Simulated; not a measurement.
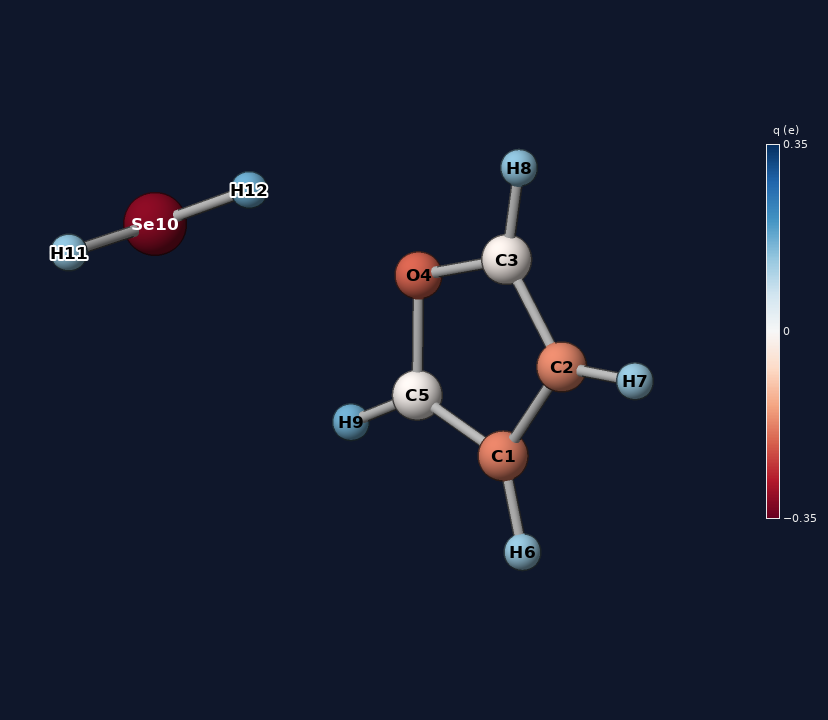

Atoms are coloured by their Mulliken charges. The computed structure is the end point of a PBE0-D4/def2-TZVP optimisation. Level of theory: RKS PBE0-D4/def2-TZVP.

Question: Which atom carries the highest charge (most positive or least negative)?

Answer: H9, H12 (0.17 e).

Question: And the lowest?

Answer: Se10 (−0.32 e).

Give the Mulliken charges atom by atom.

```
atom  value (e)
  C1      −0.17
  C2      −0.16
  C3      −0.02
  O4      −0.20
  C5      −0.01
  H6       0.13
  H7       0.13
  H8       0.14
  H9       0.17
Se10      −0.32
 H11       0.14
 H12       0.17
```

Mulliken values depend strongly on the basis set and can even reverse the polarity of a bond.

Time and hardware: the PBE0-D4/def2-TZVP vibrational analysis behind this (12 atoms in its input) took 83 s on one NVIDIA H100 GPU, with 2 threads of AMD EPYC 7R13. The host and GPU were shared, and the program was a development build.
